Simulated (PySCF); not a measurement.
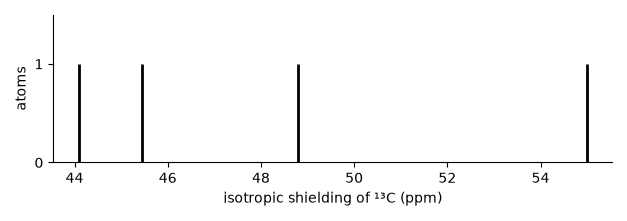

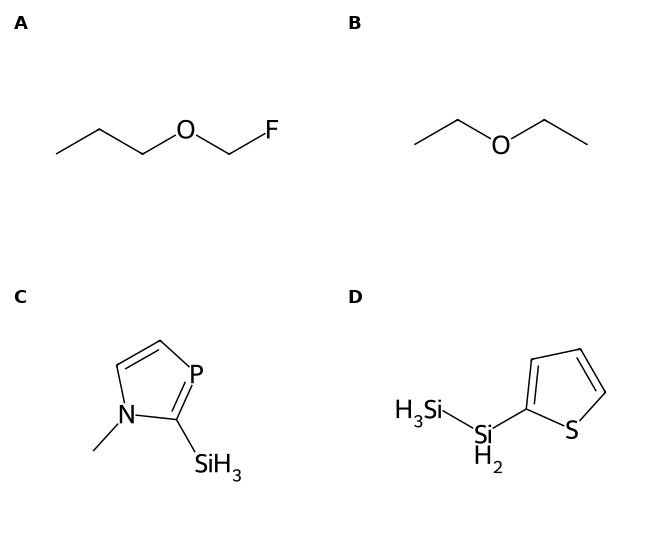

The sticks are computed shieldings of one of the molecules, for one fixed geometry (GFN2-xTB) with near-equal lines merged to their mean. Low shielding means a high chemical shift. Method: GIAO PBE0/pcSseg-1 NMR shielding, non-relativistic, gas phase (PySCF 2.14.0).

> Which molecule gives this pattern?

D, `[SiH3][SiH2]c1cccs1`. Its 4 C atoms give lines at 44.1, 45.5, 48.8, 55.0 ppm.

The geometry is semi-empirical. Around P, Si such bond lengths and angles can be off by a tenth of an ångström or more and by several degrees, and values that hang on the shape move with them.

Timing: 4 timed runs behind this (PBE0/pcSseg-1 NMR shielding) needed 9.5 to 25 s of wall time each, on one thread of Arm Neoverse V1 or Arm Neoverse V2 (where recorded). Some shared hosts.
